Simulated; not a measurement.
# CCH3 on Ag(111), ontop start, 2x2 cell: work function, bands and core levels

Wanted: core-level shifts and unfolded surface bands for CCH3 on Ag(111), ontop start, 2x2 cell. Spin–orbit coupling is left out of the bands throughout.

Calculated with an electronic-structure code; DFT, PBE, plane-wave PAW, scalar-relativistic; PAW set soft_1.

**1. Set-up**

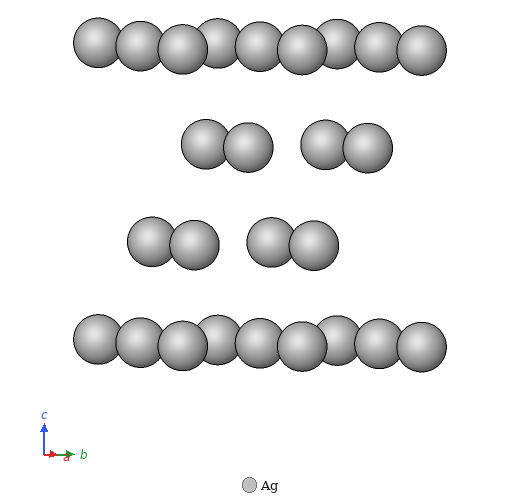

Start, viewed from the side, with the c axis up; silver light grey. 2×2×1 cells are drawn. Some periodic images of atoms are drawn too.

The cell holds 4 atoms: 4 Ag. Its edges and angles: a = 2.934 Å, b = 2.934 Å, c = 22.188 Å, α = 90.0°, β = 90.0°, γ = 60.0°. It derives from Ag. Vacuum lies along c.

**2. The clean face**

The clean face is the reference for what the added atoms change.

The input, input.yaml:

```yaml
crystal:
  lattice:
    - [2.9344931419, 0.0, 0.0]
    - [1.467246571, 2.5413456081, 0.0]
    - [0.0, 0.0, 22.1880108514]
  atoms:
    - { symbol: Ag, position: [0.0, 0.0, 0.661979614] }
    - { symbol: Ag, position: [0.666666667, 0.666666667, 0.553993205] }
    - { symbol: Ag, position: [0.333333333, 0.333333333, 0.446006795] }
    - { symbol: Ag, position: [0.0, 0.0, 0.338020386] }
kpoints:
  mp_grid: { grid: [18, 18, 1] }
scf:
  occupations: { method: fermi_dirac, width: 0.05 }
  n_extra_bands: 12
hamiltonian:
  xc: pbe
  pseudopotentials: { kind: paw, paw: { folder: soft_1 } }
output:
  forces: true
  write_potential: true
  volumetric_format: []
  dos:
    projected: true
    de: 0.05
    e_range: [-30, 12]
    method: { smearing: { sigma: 0.1, scheme: gaussian } }
efield:
  axis: 3
  dipole_correction: true
relax:
  f_tol: 0.03
  max_steps: 50
  constraints: [{ sites: [2, 3] }]
```

Started as:

```
$ dft run input.yaml --threads 8 --pin off --max-ram 40960MiB --backend cuda --events-out ev --progress --plain --runs-dir out
```

Numbers of over 12 decimals in the logs are rounded to 6 here.

The log of the run:

```text
The last accepted step is kept in <dir> (removed where the run ends without a failure and the disk answers)
scf.n_extra_bands = 12 over 38 filled bands (N_el = 76.0): the run solves 50 bands
Engine: dft, aarch64-unknown-linux-gnu
Pseudopotentials: kind: paw
Pseudopotential: Ag, paw, valence charge 19, recommended cutoff 420 eV (normal), soft_1/Ag.paw
Functional definition: PBE
  parameter kappa = 0.804
  parameter beta = 0.066725
  exchange = pbe_x(kappa = kappa, mu = beta*pi^2/3)
  correlation = pbe_c(beta = beta)
[...]
Crystal: 4 atoms, lattice volume = 165.468 Å³
Basis set: ecut = 420 eV, 3207 PW (Γ), exchange–correlation on 40×40×300 points (8 copies of the dense FFT grid, shifted against one another)
Bands: 50, of which v1, the nominal top of the filled ones, is band 38 counted from 1 (37 counted from 0)
Symmetry: 6 space group operations
k-points: 37 of 324 (time reversal used)
Non-local potential: Ag, projectors of the file, l = 0: 3, l = 1: 2, l = 2: 2, l = 3: 1
PAW form: soft (Blöchl's): semilocal exchange-correlation on the pseudo side does not see the compensation charge
PAW one-centre angular grid: Ag, 590 points (default); XC on 64 Gauss nodes
Initial density: superposition of atomic densities (neutral atoms: chi_scale 0, normalization atom)
Initial wavefunctions: pseudopotential atomic-orbital guess
[...]
Functional: x = pbe(κ = 0.804, μ = 0.219515), c = pbe(β = 0.066725)
SCF iter   1: F=—  HF=-30362.546406 eV  |F-HF|=—  |Δ(HF+E_count)|=         —  Δρ=3.96e-2  dr2=3.02e0  ethr=3.10e-3  p=0.000 e·Å  D=1.18e-13 V/Å  ΔV_dip=-0.00 eV  dr2_dipole=3.09e-9  V_vac-E_F(+/−)=4.65/4.65 eV  ⟨swp⟩=7.5  Hψ=8021  notcnv=0  defer=73
efield: sawtooth ramp at fractional position 0.9500 (placed from the atoms, in the widest stretch of the axis that holds none; the zero of the levels goes with the place), width 0.1000; the density the first Hamiltonian is built on has a dipole p = 0.000 e·Å; the dipole correction subtracts the counter field D = 1.18e-13 V/Å, which shifts the + side's vacuum level by -0.00 eV against the − side's; the planar-averaged density in the ramp window peaks in size at 7.0e-6 e/Å³
preconditioner: auto → LDOS  [metal: Δε(μ)=0.042 eV  Ē_g=10.376 eV  σ=0.050 eV  W_gap=0.20  n_scr=16 (ndim 8)  ℏωp=19.1 eV  f_vac=0.530  D(μ)=1.59/eV (n_scr^D=8)  β→1.0]
SCF iter   2: F=—  HF=-30363.002445 eV  |F-HF|=—  |Δ(HF+E_count)|=   4.56e-1  Δρ=5.53e-2  dr2=4.16e0  ethr=3.10e-3  p=-0.000 e·Å  D=-2.34e-6 V/Å  ΔV_dip=0.00 eV  dr2_dipole=4.89e-8  V_vac-E_F(+/−)=4.55/4.55 eV  ⟨swp⟩=2.8  Hψ=4119  notcnv=0  defer=185
[...]
SCF iter   6: F=-30361.767551 eV  HF=-30361.767556 eV  |F-HF|=4.96e-6  |Δ(HF+E_count)|=   2.70e-5  Δρ=9.91e-5  dr2=1.79e-5  ethr=2.96e-8  p=0.000 e·Å  D=5.30e-7 V/Å  ΔV_dip=-0.00 eV  dr2_dipole=2.49e-11  V_vac-E_F(+/−)=4.50/4.50 eV  ⟨swp⟩=16.2  Hψ=17261  notcnv=0
SCF 1 converged in 6 iterations: F = -30361.767551 eV  dr2 = 1.79e-5
  greatest PAW one-centre occupation: 1.001 electrons in one spin orbital (limit 2), on the Ag atom at site 1 (counted from 0), in its partial waves of l = 0
relax step   1: F+E_penalty+E_count = -30361.76755093 eV  Δ(F+E_penalty+E_count) = +0.000e0 eV  max|allowed force component| = 4.263e-2 eV/Å  Δτ_max = 0.0000 Å  (6 SCF iters, dr2 threshold 2.25e-5 eV, accepted)
[...]
iter 1 solved again at ethr=1.04e-5 eV; its pass at ethr=3.10e-3 eV (dr2=7.87e-3 eV) is discarded
SCF iter   1: F=—  HF=-30361.768122 eV  |F-HF|=—  |Δ(HF+E_count)|=         —  Δρ=1.90e-3  dr2=6.03e-3  ethr=1.04e-5  p=0.000 e·Å  D=4.82e-7 V/Å  ΔV_dip=-0.00 eV  dr2_dipole=1.63e-5  V_vac-E_F(+/−)=4.49/4.49 eV  ⟨swp⟩=2.1  Hψ=6530  notcnv=0  defer=181
efield: sawtooth ramp at fractional position 0.9500 (handed on by an earlier solve), width 0.1000; the density the first Hamiltonian is built on has a dipole p = 0.000 e·Å; the dipole correction subtracts the counter field D = 4.82e-7 V/Å, which shifts the + side's vacuum level by -0.00 eV against the − side's; the planar-averaged density in the ramp window peaks in size at 7.6e-6 e/Å³
[...]
SCF 2 converged in 7 iterations: F = -30361.768053 eV  dr2 = 1.56e-8
[...]
relax step   2: F+E_penalty+E_count = -30361.76805330 eV  Δ(F+E_penalty+E_count) = -5.024e-4 eV  max|allowed force component| = 6.600e-2 eV/Å  Δτ_max = 0.0718 Å  (7 SCF iters, accepted)
[...]
SCF 3 converged in 6 iterations: F = -30361.769017 eV  dr2 = 2.42e-8
relax step   3: F+E_penalty+E_count = -30361.76901670 eV  Δ(F+E_penalty+E_count) = -9.634e-4 eV  max|allowed force component| = 5.064e-3 eV/Å  Δτ_max = 0.0285 Å  (6 SCF iters, accepted)
[...]
SCF converged after 6 iterations
Free energy (F): -30361.769017 eV
Harris-Foulkes:  -30361.769017 eV  (|F-HF|=1.13e-8)
Internal energy: -30361.758090 eV  (E = F + TS)
E sigma→0 (E₀):  -30361.763553 eV
Entropy (-TS):   -0.010927 eV (-2.732 meV/atom)
Fermi energy:    4.485186 eV
Dipole field:    D = 0.000228 V/Å  (p = 0.000208 e·Å, saw-weighted, corrected)
Work function:   Φ+ = 4.4881 eV   Φ− = 4.4931 eV
Levels:          The Fermi level and band energies are counted from a zero that moves with the ramp; work functions are not
--- Per-component energies (eV) ---
  E_band       = -1897.029474
  E_kinetic    = 1869.779885
  E_local      = -96157.169530  (includes V_loc(G=0)·N_el)
  E_nonlocal   = 127.654395
  E_hartree    = 47534.216945
  E_xc         = -634.063970
  E_vxc        = -802.197060  (∫ρ·V_xc dr)
  E_paw        = -15823.262388  (= ΣΔE_a)
  E_vpaw       = -2003.539075  (= ΣTr[D̂ρ^β])
  E_aug_tail   = 0.001589  (compensation charges beyond the density's cutoff)
  E_efield     = 0.000000  (sawtooth field / dipole correction)
  E_vefield    = 0.000315  (∫n·V_field dr)
  E_ewald      = 32721.084984
  E_smearing   = -0.010927  (= −TS)
  E_closure    = -0.000000  (closes the sum)
  Σ components = -30361.769017   (vs F -30361.769017, Δ=0.00e0)
--- Forces (eV/Å), atoms counted from 1 ---
  atom   1  Ag    -0.00000000     0.00000000    -0.00225666
  atom   2  Ag    -0.00000000     0.00000000     0.00506385
  atom   3  Ag     0.00000000    -0.00000000    -0.03921937
  atom   4  Ag     0.00000000     0.00000000     0.03637943
  max |Σ_I F_I| component: 3.28e-5 eV/Å
--- Band table (eV; the first three rows and the last of 37) ---
  k-point 0: bands = [... 34 lower, 1.2640, 1.2775, 1.2775, 1.5088, 1.5088, 3.6055, 4.8518, 8.5877, ... 8 higher]
  k-point 1: bands = [... 34 lower, 1.2177, 1.2376, 1.2772, 1.5116, 1.6674, 3.7217, 5.0219, 8.6461, ... 8 higher]
  k-point 2: bands = [... 34 lower, 1.0553, 1.1816, 1.2761, 1.5191, 1.9958, 4.0346, 5.4835, 8.8216, ... 8 higher]
  k-point 36: bands = [... 34 lower, 1.4483, 1.4498, 7.7216, 7.8933, 7.8952, 8.6880, 8.6911, 8.9941, ... 8 higher]
--- Relaxed structure (3 steps of the walk, 3 accepted, 0 SCFs on fresh bases) ---
  F+E_penalty+E_count = -30361.76901670 eV   max|allowed force component| = 5.064e-3 eV/Å
  atoms:
    - { symbol: Ag, position: [1.0925880800291961e-18, -1.0925880800291965e-18, 0.660027] }
    - { symbol: Ag, position: [0.666667, 0.666667, 0.552668] }
    - { symbol: Ag, position: [0.333333, 0.333333, 0.446006795] }
    - { symbol: Ag, position: [0.0, 0.0, 0.338020386] }
```

It took 3.5 s on 1 × NVIDIA GB200 with 8 threads of Arm Neoverse V2, shared host; peak memory 1.2 GiB; 7.9 s of CPU time.

Step by step:

```
step  energy less that of the first step (eV)  largest force component (eV/Å)
   1                                   0.0000                          0.0426
   2                                  -0.0005                          0.0660
   3                                  -0.0015                          0.0051
```

The run keeps the 6 symmetry operations that it works with, so distortions that break them were not tested.

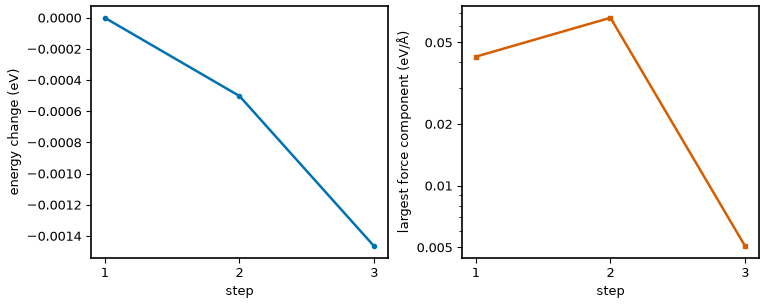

Energy and largest force along the relaxation.

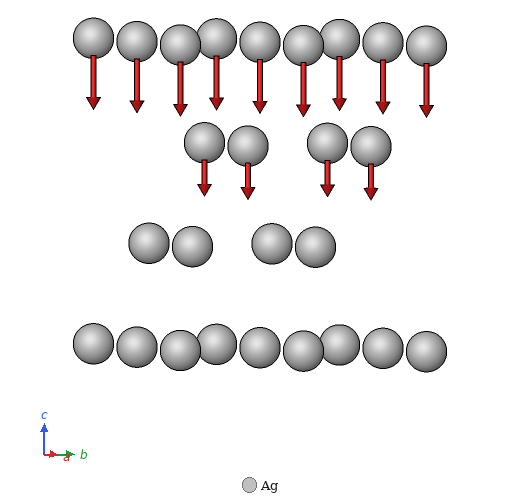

Displacements in the relaxation, exaggerated; the longest in the cell stands for 0.04 Å. 2×2×1 cells are drawn. Some periodic images of atoms are drawn too.

The atoms that moved most (Å):

```
atom     dx     dy      dz  length
 Ag1  0.000  0.000  -0.043   0.043
 Ag2  0.000  0.000  -0.029   0.029
```

The relaxed structure:

```cif
data_structure
_symmetry_space_group_name_H-M 'P 1'
_symmetry_Int_Tables_number 1
_cell_length_a 2.9345
_cell_length_b 2.9345
_cell_length_c 22.1880
_cell_angle_alpha 90.000
_cell_angle_beta 90.000
_cell_angle_gamma 60.000
_cell_volume 165.47
loop_
_atom_site_label
_atom_site_type_symbol
_atom_site_fract_x
_atom_site_fract_y
_atom_site_fract_z
_atom_site_occupancy
Ag1 Ag 0.00000 0.00000 0.66003 1
Ag2 Ag 0.66667 0.66667 0.55267 1
Ag3 Ag 0.33333 0.33333 0.44601 1
Ag4 Ag 0.00000 0.00000 0.33802 1
```

This step gave:

* free energy: -30361.7690 eV
* energy at zero smearing: -30361.7636 eV
* smearing term TS: 0.01093 eV
* Fermi energy: 4.485 eV
* symmetry operations: 6
* zero of energy: Fermi level
* share of occupied states in no projected shell: 0.0094 of the occupied states in the window
* DOS at the Fermi level: 1.374 states/eV/cell
* work function, upper face: 4.487 eV
* work function, lower face: 4.494 eV

The DOS has structure finer than the step of the table below, so its rows give means over 1 eV, whole bins alone (the curve runs from -8.82 to 9.18 eV). Peaks (eV: height): total -5.5: 12.4, -4.4: 18.9, -3.0: 17.3, 7.8: 4.05; Ag 4d -4.4: 18.4, -3.0: 17.0; Ag 5s -5.8: 1.52, -1.3: 1.00, -0.6: 1.10, 0.9: 1.45; Ag 5p* 7.8: 3.65, 8.3: 3.76, 8.5: 3.31, 9.1: 3.77.

* holds the states left over by the projection beside any projected weight of its own. DOS against E, zero at the Fermi level; means over each step; values in states/eV/cell:

```
E (eV)  total    Ag 4d  Ag 5s   Ag 5p*
    -8      0        0      0        0
    -7  0.188  0.00325  0.183  0.00174
    -6   4.61     3.68  0.904   0.0229
    -5   11.1     10.4  0.605   0.0736
    -4   14.4     13.9  0.414   0.0957
    -3   11.2     10.8  0.323   0.0361
    -2  0.918    0.371  0.515   0.0326
    -1   1.01    0.245  0.678   0.0912
     0   1.13    0.167  0.721    0.240
     1   1.31    0.115  0.669    0.527
     2   1.37   0.0775  0.551    0.743
     3   1.03   0.0351  0.264    0.734
     4   1.39   0.0462  0.435    0.911
     5   2.30   0.0421  0.645     1.61
     6   2.58   0.0221  0.327     2.23
     7   2.39   0.0149  0.194     2.18
     8   3.09   0.0152  0.225     2.85
```

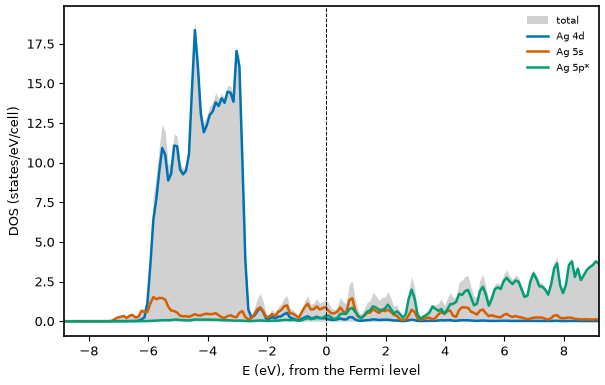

DOS against E.

The planar mean, electrostatic potential oscillates, so the rows of the table below give means over windows of 2 Å about each position, cut where the curve ends. Its maxima inside the range that stand out by 2 % of the span (Å: eV): 8.7: 1.06, 11.1: 0.938, 13.5: 1.01. Its minima: 7.4: -9.57, 9.9: -9.72, 12.3: -9.73, 14.6: -9.58.

From the Fermi level. The planar mean, electrostatic potential by z; means over each step:

```
z (Å)  planar mean, electrostatic potential (eV)
    0                                       4.49
    2                                       4.49
    4                                       4.48
    6                                       1.88
    8                                      -5.25
   10                                      -6.33
   12                                      -6.08
   14                                      -4.88
   16                                      0.968
   18                                       4.47
   20                                       4.49
   22                                       4.49
```

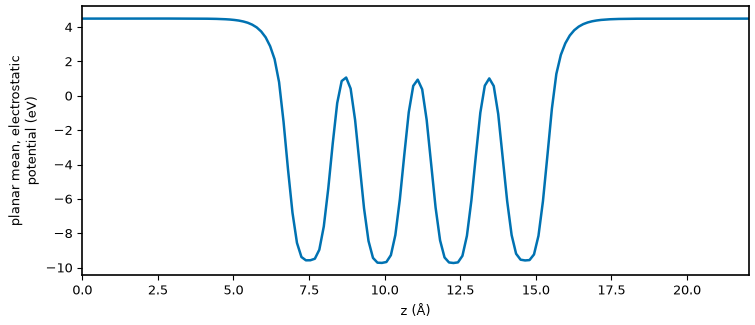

Planar mean, electrostatic potential against z.

Recipe: projected DOS times atomic cross section and asymmetry factor (linear light, 0° from the polarisation), occupied states only, Fermi edge at 20 K, a Lorentzian width of 0.05 eV growing by 0.05 eV per eV of binding energy, and a resolution of 0.35 eV. Each atom is damped by exp[−depth/(λ cos θ)], θ = 0° from the normal, λ from the universal curve. Curves are cut 10 eV under the photon energy, above any shell that the free atom's threshold puts out of reach, or at the lower edge of the window: 8.8 eV at 21.2 eV, 8.8 eV at 100 eV, 8.8 eV at 1486.7 eV, 8.8 eV at 2150 eV and 8.8 eV at 9251.7 eV. Matrix elements of the solid and inelastic losses aren't modelled, nor non-dipole terms, which matter above 3 keV.

How the area divides among the shells (%):

```
shell  21.2 eV  100 eV  1486.7 eV  2150 eV  9251.7 eV
Ag 5s      0.2     2.7        1.7      2.6       22.1
Ag 4d     99.6    97.2       98.2     97.3       77.6
```

Cross sections used, in Mb an electron:

```
shell  21.2 eV  100 eV  1486.7 eV  2150 eV  9251.7 eV
Ag 5s    0.011   0.015     2.7e-4   1.4e-4     7.7e-6
Ag 4d      1.9   0.054     0.0021   7.3e-4     4.9e-6
```

At the Fermi level the DOS is 1.37 states/eV a cell.

[end of part 1 of 4]

[Logs are printed without paths, hosts, clocks, repeated set-up lines and the standing remarks that a program may print on its own settings, such as how far it seeks lower states.]

[Hosts, paths, dates, database ids (printed as entryN), source tags and the programs' standing remarks are cut or masked in the printed files.]

[Maps of the electrostatic potential energy from the program leave out the sawtooth potential of an applied field or a dipole correction, so their vacuum need not be flat; work functions include it.]
